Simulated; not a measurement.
## 1T-SbSI bilayer (AB) in a perpendicular field

What dipole does a perpendicular field induce in the 1T-SbSI bilayer (AB), and does the gap follow? A positive field points along +c.

Program: an electronic-structure code. Level of theory: plane-wave DFT, PBE-D3(BJ), built-in PAW, in the first sound run; inputs show where later runs differ. Results are calculated unless marked as measured.

## (1) Set-up

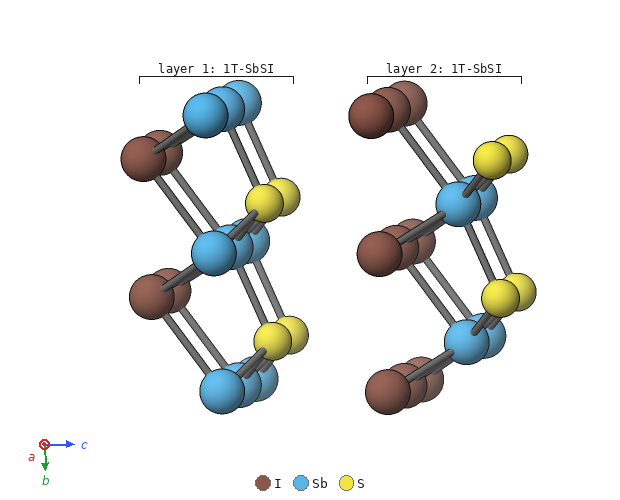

Start, viewed from the side, with the c axis across the page; iodine brown, antimony blue, sulfur yellow. 2×2×1 cells are drawn. Bonds to atoms that aren't drawn are left out. Some periodic images of atoms are drawn too.

The cell holds 6 atoms: 2 I, 2 Sb and 2 S. Its edges and angles: a = 4.137 Å, b = 4.137 Å, c = 48.794 Å, α = 90.0°, β = 90.0°, γ = 120.0°. Regions: layer 1: 1T-SbSI, 3 atoms (1 I, 1 Sb and 1 S); layer 2: 1T-SbSI, 3 atoms (1 I, 1 Sb and 1 S). Vacuum lies along c.

## (2) Relaxing the slab

The starting cell is a guess, so the in-plane lattice and the atoms are relaxed first, with the slab cut off from its images along the normal.

input.yaml reads:

```yaml
crystal:
  lattice:
    - [4.137, 0.0, 0.0]
    - [-2.0685, 3.5827470955, 0.0]
    - [0.0, 0.0, 48.7938528992]
  atoms:
    - { symbol: I, position: [0.6666666667, 0.3333333333, 0.4088629779] }
    - { symbol: Sb, position: [0.0, 0.0, 0.4456730018] }
    - { symbol: S, position: [0.3333333333, 0.6666666667, 0.4677213439] }
    - { symbol: I, position: [0.0, 0.0, 0.5322786561] }
    - { symbol: Sb, position: [0.3333333333, 0.6666666667, 0.56908868] }
    - { symbol: S, position: [0.6666666667, 0.3333333333, 0.5911370221] }
  periodic: [true, true, false]
kpoints:
  mp_grid: { grid: [12, 12, 1] }
hamiltonian:
  xc: pbe
  dispersion: d3bj
scf:
  occupations: { method: fermi_dirac, width: 0.05 }
  convergence: { dr2_threshold: 1.0e-09 }
relax:
  f_tol: 0.004
  max_steps: 90
  cell: {}
output:
  write_potential: true
  write_density: true
  volumetric_format: npy
```

Started as:

```
> dft run input.yaml --threads 4 --pin off --max-ram 6144MiB --backend cpu --events-out ev --progress --plain --runs-dir out
```

Numbers of over 12 decimals in the logs are rounded to 6 here.

Output:

```text
Warning: relax.cell: scf.convergence.dr2_threshold = 1e-9 eV is looser than the 1.68077736501e-10 eV advised for a relaxation that steers and ends on the stress (1e-10 eV for each atom of the cell: 6, times the square of relax.cell.stress_2d_tol = 0.05 N/m over 18.9 Å (the atoms' height at the walk's start and 5 Å past either face), 2.646e-2 GPa, over a crystal's default 0.05). What an SCF threshold leaves in a stress goes as its square root, and in the free energy as the threshold itself, and one threshold admits the most on a small cell: [figures from the program's tests cut] Set scf.convergence.dr2_threshold to 1.68077736501e-10 eV or tighter. [rest of the remark cut]
Engine: dft, x86_64-unknown-linux-gnu
Pseudopotentials: kind: paw
Pseudopotential: I, paw, valence charge 17, recommended cutoff 420 eV (normal), I.paw
Pseudopotential: Sb, paw, valence charge 15, recommended cutoff 420 eV (normal), Sb.paw
Pseudopotential: S, paw, valence charge 6, recommended cutoff 420 eV (normal), S.paw
Functional definition: PBE
  parameter kappa = 0.804
  parameter beta = 0.066725
  exchange = pbe_x(kappa = kappa, mu = beta*pi^2/3)
  correlation = pbe_c(beta = beta)
Crystal: 6 atoms, lattice volume = 723.214 Å³
Basis set: ecut = 420 eV, 13939 PW (Γ), exchange–correlation on 60×60×720 points (8 copies of the dense FFT grid, shifted against one another)
Bands: 46, of which v1, the nominal top of the filled ones, is band 38 counted from 1 (37 counted from 0)
Symmetry: 6 space group operations
Space group: P3m1 (ITA 156), of the structure as read, at distance tolerance 9.0e-5 Å
k-points: 19 of 144 (time reversal used)
Non-local potential: I, projectors of the file, l = 0: 2, l = 1: 2, l = 2: 2, l = 3: 2
Non-local potential: Sb, projectors of the file, l = 0: 2, l = 1: 2, l = 2: 2, l = 3: 2
Non-local potential: S, projectors of the file, l = 0: 2, l = 1: 2, l = 2: 2
PAW form: soft (Blöchl's): semilocal exchange-correlation on the pseudo side does not see the compensation charge
PAW one-centre angular grid: I, 590 points (default); XC on 64 Gauss nodes
PAW one-centre angular grid: Sb, 590 points (default); XC on 64 Gauss nodes
PAW one-centre angular grid: S, 110 points (default); XC on 64 Gauss nodes
Initial density: superposition of atomic densities (neutral atoms: chi_scale 0, normalization atom), corrected by the library's trained network
Initial wavefunctions: pseudopotential atomic-orbital guess
Functional: x = pbe(κ = 0.804, μ = 0.219515), c = pbe(β = 0.066725)
SCF iter   1: F=—  HF=-29801.508110 eV  |F-HF|=—  |Δ(HF+E_count)|=         —  Δρ=1.06e-3  dr2=1.11e-1  ethr=1.77e-3  ⟨swp⟩=20.6  Hψ=6103  notcnv=0  defer=5
preconditioner: auto → Resta (q_TF=auto, 1.874 Å⁻¹)  ε∞=1.8  [insulator: Δε(μ)=0.817 eV  Ē_g=9.170 eV  σ=0.050 eV  W_gap=1.00  n_scr=94 (ndim 8)  ℏωp=8.3 eV  f_vac=0.742  D(μ)=0.00/eV (n_scr^D=0)  ε∞_Penn≈1.8  vacuum switching on, ρ_ref=6.1e-3 e/Å³]
SCF iter   2: F=—  HF=-29801.524361 eV  |F-HF|=—  |Δ(HF+E_count)|=   1.63e-2  Δρ=2.06e-3  dr2=3.58e-1  ethr=1.46e-4  ⟨swp⟩=5.3  Hψ=2068  notcnv=0  defer=33
preconditioner: auto → LDOS  [metal: Δε(μ)=0.125 eV  Ē_g=9.159 eV  σ=0.050 eV  W_gap=0.44  n_scr=94 (ndim 8)  ℏωp=8.3 eV  f_vac=0.742  D(μ)=0.23/eV (n_scr^D=2)  β→1.0]
SCF iter   3: F=—  HF=-29801.505647 eV  |F-HF|=—  |Δ(HF+E_count)|=   1.87e-2  Δρ=1.25e-3  dr2=1.04e-1  ethr=1.46e-4  ⟨swp⟩=5.8  Hψ=1957  notcnv=0  defer=34
SCF iter   4: F=—  HF=-29801.494688 eV  |F-HF|=—  |Δ(HF+E_count)|=   1.10e-2  Δρ=5.34e-4  dr2=1.29e-2  ethr=1.37e-4  ⟨swp⟩=3.6  Hψ=1344  notcnv=0  defer=30
SCF iter   5: F=—  HF=-29801.492993 eV  |F-HF|=—  |Δ(HF+E_count)|=   1.70e-3  Δρ=2.10e-4  dr2=2.07e-3  ethr=1.70e-5  ⟨swp⟩=3.1  Hψ=1383  notcnv=0  defer=30
SCF iter   6: F=—  HF=-29801.492869 eV  |F-HF|=—  |Δ(HF+E_count)|=   1.24e-4  Δρ=5.31e-5  dr2=4.50e-5  ethr=2.72e-6  ⟨swp⟩=2.6  Hψ=1230  notcnv=0  defer=30
SCF iter   7: F=—  HF=-29801.492826 eV  |F-HF|=—  |Δ(HF+E_count)|=   4.32e-5  Δρ=2.15e-5  dr2=4.54e-6  ethr=5.92e-8  ⟨swp⟩=3.1  Hψ=1641  notcnv=0  defer=30
SCF iter   8: F=—  HF=-29801.492861 eV  |F-HF|=—  |Δ(HF+E_count)|=   3.55e-5  Δρ=6.99e-6  dr2=4.21e-7  ethr=5.97e-9  ⟨swp⟩=3.4  Hψ=1571  notcnv=0  defer=30
SCF iter   9: F=—  HF=-29801.492862 eV  |F-HF|=—  |Δ(HF+E_count)|=   3.36e-7  Δρ=2.23e-6  dr2=6.94e-8  ethr=5.53e-10  ⟨swp⟩=3.4  Hψ=1623  notcnv=0  defer=30
SCF iter  10: F=—  HF=-29801.492862 eV  |F-HF|=—  |Δ(HF+E_count)|=   3.63e-8  Δρ=5.78e-7  dr2=5.10e-9  ethr=9.13e-11  ⟨swp⟩=2.9  Hψ=1315  notcnv=0  defer=30
SCF iter  11: F=-29801.492862 eV  HF=-29801.492862 eV  |F-HF|=1.04e-9  |Δ(HF+E_count)|=   2.02e-9  Δρ=1.86e-7  dr2=3.13e-10  ethr=1.32e-12  ⟨swp⟩=12.6  Hψ=6436  notcnv=0
SCF 1 converged in 11 iterations: F = -29801.492862 eV  dr2 = 3.13e-10
  greatest PAW one-centre occupation: 0.999 electrons in one spin orbital (limit 2), on the I atom at site 3 (counted from 0), in its partial waves of l = 2
relax step   1: F+E_penalty+E_count = -29801.49286182 eV  Δ(F+E_penalty+E_count) = +0.000e0 eV  max|allowed force component| = 1.794e0 eV/Å  Δτ_max = 0.0000 Å  P = +4.718 N/m  Ω = 723.214 Å³  fix = [c, alpha, beta]  reactions: c +0.000 N/m  (11 SCF iters, accepted)
Crystal: 6 atoms, lattice volume = 727.932 Å³
Basis set: ecut = 420 eV, 14041 PW (Γ), exchange–correlation on 60×60×720 points (8 copies of the dense FFT grid, shifted against one another)
Initial density: handed on by an earlier stage of this run
Initial wavefunctions: those handed on with the density
iter 1 solved again at ethr=9.46e-4 eV; its pass at ethr=3.10e-3 eV (dr2=7.19e-1 eV) is discarded
SCF iter   1: F=—  HF=-29802.185640 eV  |F-HF|=—  |Δ(HF+E_count)|=         —  Δρ=3.68e-3  dr2=7.10e-1  ethr=9.46e-4  ⟨swp⟩=2.1  Hψ=5849  notcnv=0
preconditioner: auto → Resta (q_TF=auto, 1.872 Å⁻¹)  ε∞=1.9  [insulator: Δε(μ)=0.856 eV  Ē_g=8.803 eV  σ=0.050 eV  W_gap=1.00  n_scr=94 (ndim 8)  ℏωp=8.3 eV  f_vac=0.735  D(μ)=0.00/eV (n_scr^D=0)  ε∞_Penn≈1.9  vacuum switching on, ρ_ref=5.6e-3 e/Å³]
SCF iter   2: F=—  HF=-29802.410518 eV  |F-HF|=—  |Δ(HF+E_count)|=   2.25e-1  Δρ=6.08e-3  dr2=3.89e0  ethr=9.35e-4  ⟨swp⟩=5.6  Hψ=2468  notcnv=0  defer=24  recentre
SCF iter   3: F=—  HF=-29802.119949 eV  |F-HF|=—  |Δ(HF+E_count)|=   2.91e-1  Δρ=2.05e-3  dr2=8.93e-2  ethr=9.35e-4  ⟨swp⟩=4.2  Hψ=1550  notcnv=0  defer=32
SCF iter   4: F=—  HF=-29802.109510 eV  |F-HF|=—  |Δ(HF+E_count)|=   1.04e-2  Δρ=6.22e-4  dr2=1.74e-2  ethr=1.18e-4  ⟨swp⟩=3.4  Hψ=1576  notcnv=0  defer=34
[...]
SCF iter  12: F=—  HF=-29802.218007 eV  |F-HF|=—  |Δ(HF+E_count)|=   1.66e-9  Δρ=1.51e-7  dr2=1.00e-9  ethr=8.62e-12  ⟨swp⟩=2.6  Hψ=1315  notcnv=0  defer=28
SCF iter  13: F=-29802.218007 eV  HF=-29802.218007 eV  |F-HF|=3.64e-12  |Δ(HF+E_count)|=  2.22e-10  Δρ=6.33e-8  dr2=6.82e-11  ethr=1.32e-12  ⟨swp⟩=10.5  Hψ=5419  notcnv=0
SCF 3 converged in 13 iterations: F = -29802.218007 eV  dr2 = 6.82e-11
relax step   3: F+E_penalty+E_count = -29802.21800676 eV  Δ(F+E_penalty+E_count) = -1.100e-1 eV  max|allowed force component| = 1.820e-1 eV/Å  Δτ_max = 0.1934 Å  P = -1.155 N/m  Ω = 707.567 Å³  energy of the carried Pulay correction = +5.723e-4 eV  fix = [c, alpha, beta]  reactions: c -0.000 N/m  (13 SCF iters, accepted)
[...]
relax step   4: F+E_penalty+E_count = -29802.26379611 eV  Δ(F+E_penalty+E_count) = -4.579e-2 eV  max|allowed force component| = 1.485e-1 eV/Å  Δτ_max = 0.1948 Å  P = -0.380 N/m  Ω = 686.270 Å³  energy of the carried Pulay correction = +1.372e-3 eV  fix = [c, alpha, beta]  reactions: c -0.000 N/m  (14 SCF iters, accepted)
[...]
relax step   5: F+E_penalty+E_count = -29802.26797209 eV  Δ(F+E_penalty+E_count) = -4.176e-3 eV  max|allowed force component| = 2.323e-2 eV/Å  Δτ_max = 0.0414 Å  P = -0.008 N/m  Ω = 683.784 Å³  energy of the carried Pulay correction = +1.467e-3 eV  fix = [c, alpha, beta]  reactions: c -0.000 N/m  (11 SCF iters, accepted)
[...]
relax step   6: F+E_penalty+E_count = -29802.26815410 eV  Δ(F+E_penalty+E_count) = -1.820e-4 eV  max|allowed force component| = 3.404e-3 eV/Å  Δτ_max = 0.0114 Å  P = +0.013 N/m  Ω = 683.668 Å³  energy of the carried Pulay correction = +1.471e-3 eV  fix = [c, alpha, beta]  reactions: c +0.000 N/m  (10 SCF iters, accepted)
Basis set: ecut = 420 eV, 13423 PW (Γ), exchange–correlation on 54×54×720 points (8 copies of the dense FFT grid, shifted against one another)
Initial wavefunctions: pseudopotential atomic-orbital guess (no wavefunctions were taken with the density)
iter 1 solved again at ethr=3.28e-6 eV; its pass at ethr=3.10e-3 eV (dr2=2.49e-3 eV) is discarded
SCF iter   1: F=—  HF=-29802.266731 eV  |F-HF|=—  |Δ(HF+E_count)|=         —  Δρ=2.32e-5  dr2=5.98e-7  ethr=3.28e-6  ⟨swp⟩=5.0  Hψ=8935  notcnv=0
eigensolver tolerance schedule: the retry pair's looser diagonalisation over-reported the residual by 4167.35 of it (diagonalisation noise at an unbounded share of the residual, at the tolerance the schedule requests for it); recorded, not acted on — ethr = c·dr2/N_el stays at c = 1.0e-1
preconditioner: auto → Resta (q_TF=auto, 1.892 Å⁻¹)  ε∞=2.0  [insulator: Δε(μ)=1.318 eV  Ē_g=8.726 eV  σ=0.050 eV  W_gap=1.00  n_scr=82 (ndim 8)  ℏωp=8.5 eV  f_vac=0.719  D(μ)=0.00/eV (n_scr^D=0)  ε∞_Penn≈2.0  vacuum switching on, ρ_ref=5.5e-3 e/Å³]
SCF iter   2: F=—  HF=-29802.266766 eV  |F-HF|=—  |Δ(HF+E_count)|=   3.54e-5  Δρ=1.11e-5  dr2=4.07e-7  ethr=7.86e-10  ⟨swp⟩=5.2  Hψ=2915  notcnv=0
SCF iter   3: F=—  HF=-29802.266767 eV  |F-HF|=—  |Δ(HF+E_count)|=   4.68e-7  Δρ=6.91e-6  dr2=2.59e-6  ethr=5.36e-10  ⟨swp⟩=2.4  Hψ=1409  notcnv=0  recentre
SCF iter   4: F=—  HF=-29802.266767 eV  |F-HF|=—  |Δ(HF+E_count)|=   1.44e-7  Δρ=2.45e-6  dr2=3.47e-8  ethr=5.36e-10  ⟨swp⟩=2.9  Hψ=1184  notcnv=0
SCF iter   5: F=—  HF=-29802.266767 eV  |F-HF|=—  |Δ(HF+E_count)|=   1.70e-8  Δρ=7.79e-7  dr2=1.36e-8  ethr=4.56e-11  ⟨swp⟩=2.8  Hψ=1356  notcnv=0
SCF iter   6: F=—  HF=-29802.266767 eV  |F-HF|=—  |Δ(HF+E_count)|=  1.75e-10  Δρ=4.75e-7  dr2=4.60e-9  ethr=1.79e-11  ⟨swp⟩=2.5  Hψ=1151  notcnv=0
SCF iter   7: F=-29802.266767 eV  HF=-29802.266767 eV  |F-HF|=1.60e-10  |Δ(HF+E_count)|=  5.09e-11  Δρ=2.19e-7  dr2=5.09e-10  ethr=1.32e-12  ⟨swp⟩=13.8  Hψ=6993  notcnv=0
SCF 7 converged in 7 iterations: F = -29802.266767 eV  dr2 = 5.09e-10
relax step   7: F+E_penalty+E_count = -29802.26676672 eV  Δ(F+E_penalty+E_count) = +1.387e-3 eV  max|allowed force component| = 3.398e-3 eV/Å  Δτ_max = 0.0000 Å  P = +0.011 N/m  Ω = 683.668 Å³  fix = [c, alpha, beta]  reactions: c +0.000 N/m  stress off target by 1.14e-2 N/m on what of the cell is left free  SCF on the basis re-selected at this cell (its energy is not comparable with the rows above)  (7 SCF iters)
basis re-selected at this cell: Δ(F+E_penalty+E_count) = +1.387e-3 eV, ΔP = -0.001 N/m vs the last step (what re-selecting the basis moved, of the pressure what is left beyond the Pulay correction that the steps carried, after the strain that the cell walked since its last selection, with what the two solves' SCF thresholds leave and, on support functions, any second-order correction that the steps lacked; it is no measure of the basis error at this ecutwfc). The dense FFT grid was sized anew with the basis: this SCF ran on 27×27×360 points, the steps before it on 30×30×360, so part of this shift can come from that change (see relax.cell in the input reference). [rest of the remark cut]
SCF converged after 7 iterations
Free energy (F): -29802.266767 eV
Harris-Foulkes:  -29802.266767 eV  (|F-HF|=1.60e-10)
Internal energy: -29802.266766 eV  (E = F + TS)
E sigma→0 (E₀):  -29802.266767 eV
Entropy (-TS):   -0.000000 eV (-0.000 meV/atom)
Fermi energy:    -4.956874 eV
--- Per-component energies (eV) ---
  E_band       = -2094.615323
  E_kinetic    = 1000.382411
  E_local      = -308711.677338  (includes V_loc(G=0)·N_el)
  E_nonlocal   = 596.482783
  E_hartree    = 153731.887904
  E_xc         = -726.010299
  E_vxc        = -622.446971  (∫ρ·V_xc dr)
  E_paw        = -19977.801349  (= ΣΔE_a)
  E_vpaw       = -1821.137621  (= ΣTr[D̂ρ^β])
  E_aug_tail   = -0.000026  (compensation charges beyond the density's cutoff)
  E_ewald      = 144286.280280
  E_disp       = -1.811135  (pairwise vdW)
  E_smearing   = -0.000000  (= −TS)
  E_closure    = 0.000000  (closes the sum)
  Σ components = -29802.266767   (vs F -29802.266767, Δ=0.00e0)
--- Forces (eV/Å), atoms counted from 1 ---
  atom   1  I     -0.00000000    -0.00000000    -0.00034657
  atom   2  Sb    -0.00000000    -0.00000000    -0.00339851
  atom   3  S      0.00000000     0.00000000     0.00108167
  atom   4  I     -0.00000000    -0.00000000     0.00335361
  atom   5  Sb    -0.00000000    -0.00000000    -0.00290793
  atom   6  S      0.00000000     0.00000000     0.00221645
  max |Σ_I F_I| component: 1.28e-6 eV/Å
--- 2D stress c σ (N/m, compression-positive) ---
        0.011392       0.000000      -0.000000
        0.000000       0.011392      -0.000000
       -0.000000      -0.000000       0.000000
  P = ½ c Tr σ = 0.0114 N/m
--- Band table (eV; the first three rows and the last of 19) ---
  k-point 0: bands = [... 34 lower, -6.5247, -6.2466, -6.2466, -6.1514, -4.3715, -3.9088, -3.6598, -3.6598, ... 4 higher]
  k-point 1: bands = [... 34 lower, -6.5558, -6.2740, -6.1820, -5.8914, -4.2032, -3.8445, -3.5978, -3.5411, ... 4 higher]
  k-point 2: bands = [... 34 lower, -6.6536, -6.3625, -5.9842, -5.7165, -4.1622, -3.7963, -3.2535, -3.1507, ... 4 higher]
  k-point 18: bands = [... 34 lower, -7.4790, -7.3741, -6.3488, -6.0679, -2.8988, -2.8500, -2.4556, -2.3527, ... 4 higher]
  the weakly bound empty levels are not read free of the cell's end (no_gap_told)
--- Relaxed structure (6 steps of the walk, 6 accepted, 1 SCFs on fresh bases) ---
  F+E_penalty+E_count = -29802.26676672 eV   max|allowed force component| = 3.398e-3 eV/Å   (the final SCF, on the basis selected at the relaxed cell)
  cell:  # Å, volume = 683.6677 Å³
    - [4.022302, -8.489373237079052e-18, 0]
    - [-2.011151, 3.483416, 0]
    - [0, 0, 48.7938528992]
  atoms:
    - { symbol: I, position: [0.666667, 0.333333, 0.396518] }
    - { symbol: Sb, position: [4.51473148869949e-18, 0, 0.440501] }
    - { symbol: S, position: [0.333333, 0.666667, 0.467780] }
    - { symbol: I, position: [6.157309803177323e-19, 0, 0.531573] }
    - { symbol: Sb, position: [0.333333, 0.666667, 0.575544] }
    - { symbol: S, position: [0.666667, 0.333333, 0.602845] }
```

The job ended after 2 min (4 threads of Intel Xeon Platinum 8259CL at 2.50GHz (Skylake/Cascade Lake), shared host; peak memory 1.7 GiB; 7.9 min of CPU time).

Relaxation path:

```tsv
step	energy less that of the first step (eV)	largest force component (eV/Å)	volume (Å³)
1	0.0000	1.7936	723.21
2	-0.6152	0.4376	727.93
3	-0.7251	0.1820	707.57
4	-0.7709	0.1485	686.27
5	-0.7751	0.0232	683.78
6	-0.7753	0.0034	683.67
7*	-0.7739	0.0034	683.67
```

Relaxation steps marked * repeat the geometry before them on a plane-wave basis chosen anew for their cell, so energy and pressure can jump there.

The run keeps the 6 symmetry operations that it works with, so distortions that break them were not tested.

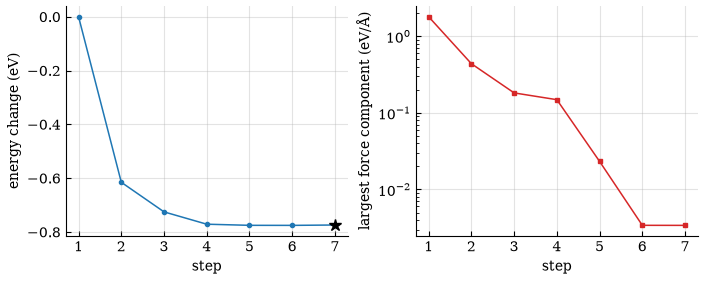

Energy and largest force along the relaxation. Stars mark steps on a basis chosen anew.

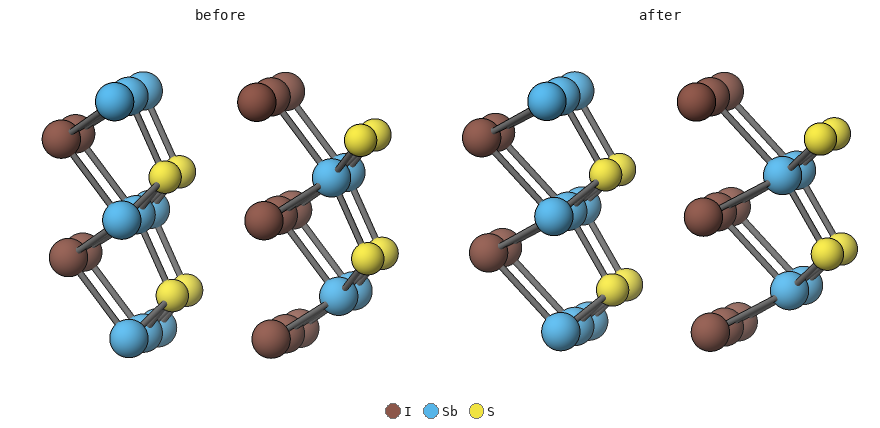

The structure before and after the relaxation, drawn at the same scale. Bonds to atoms that aren't drawn are left out.

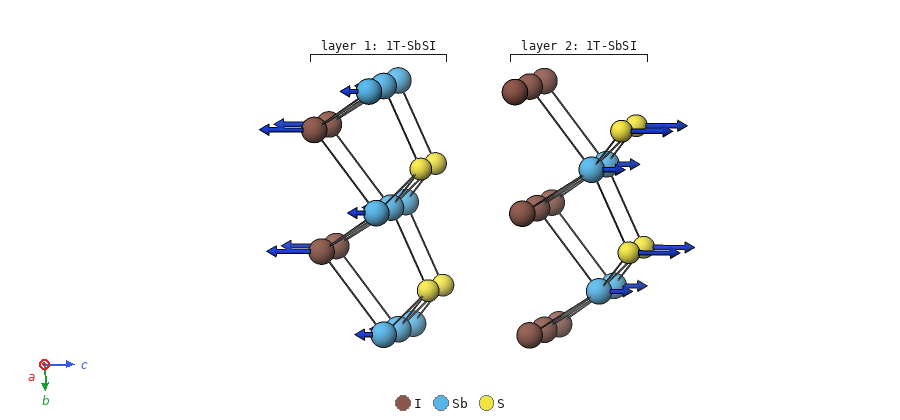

Displacements in the relaxation, exaggerated, measured against the changing cell; the longest in the cell stands for 0.60 Å. Bonds to atoms that aren't drawn are left out. 2×2×1 cells are drawn. Some periodic images of atoms are drawn too.

```tsv
cell as run	before	after	change
a (Å)	4.137	4.022	-2.8 %
b (Å)	4.137	4.022	-2.8 %
```

The atoms that moved most (Å, along periodic axes as changes of fractional coordinates times the final cell, across vacuum about the mean position):

```tsv
atom	dx	dy	dz	length
I1	0.000	0.000	-0.602	0.602
S6	0.000	0.000	0.571	0.571
Sb5	0.000	0.000	0.315	0.315
Sb2	0.000	0.000	-0.252	0.252
I4	0.000	0.000	-0.034	0.034
```

The relaxed structure:

```xyz
6
Lattice="4.0223 0.0000 0.0000 -2.0112 3.4834 0.0000 0.0000 0.0000 48.7939" Properties=species:S:1:pos:R:3
I     2.0112    1.1611   19.3477
Sb    0.0000    0.0000   21.4938
S     0.0000    2.3223   22.8248
I     0.0000    0.0000   25.9375
Sb    0.0000    2.3223   28.0830
S     2.0112    1.1611   29.4151
```

The lattice constant a goes from 4.137 to 4.022 Å.

[end of part 1 of 3]

[Logs are printed without paths, hosts, clocks, repeated set-up lines and the standing remarks that a program may print on its own settings, such as how far it seeks lower states.]

[Hosts, paths, dates, database ids (printed as entryN), source tags and the programs' standing remarks are cut or masked in the printed files.]

[Maps of the electrostatic potential energy from the program leave out the sawtooth potential of an applied field or a dipole correction, so their vacuum need not be flat; planar profiles and work functions include it.]
